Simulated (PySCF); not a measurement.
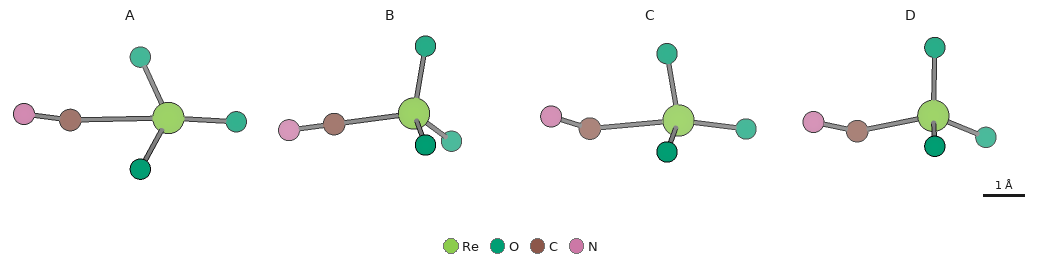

4 geometries from one relaxation of ReCNO3, in shuffled order. A ball-and-stick model, seen at a tilt.

The start is a saddle point found before, displaced along its imaginary mode.

Method: RKS B3LYP, Re def2-SVP with ECP60, O def2-SVP, C def2-SVP, N def2-SVP; non-relativistic Hamiltonian with scalar-relativistic core potentials; density fitting (PySCF). Settings: symmetry kept (Cs).

> Put them in the order of the run, from the start to the converged end.

A, C, D, B. They are steps 0, 5, 9, 24, at +109.1 kcal/mol, +40.6 kcal/mol, +8.76 kcal/mol relative to the last. The energy falls by 109.1 kcal/mol in 24 geometry steps. Largest force component: 2.7 eV/Å at the start, 0.022 eV/Å at the end. An O atom moves most after the best rigid fit: 1.50 Å. Largest moves by element: O 1.50 Å, N 0.84 Å, Re 0.43 Å, C 0.23 Å. Near-neighbour distances that change, for instance: C–Re 2.441 → 2.059 Å, O–Re 1.755 → 1.703 Å, C–N 1.191 → 1.164 Å. Among the angles between lasting bonds that change: O–Re–C 170.9° → 107.8°, O–Re–C 67.0° → 107.7°, O–Re–O 130.2° → 111.1°. Cost: 74 s on 2 threads of Intel(R) Xeon(R) 6975P-C (Granite Rapids), on a shared host, peak memory 1 GiB.
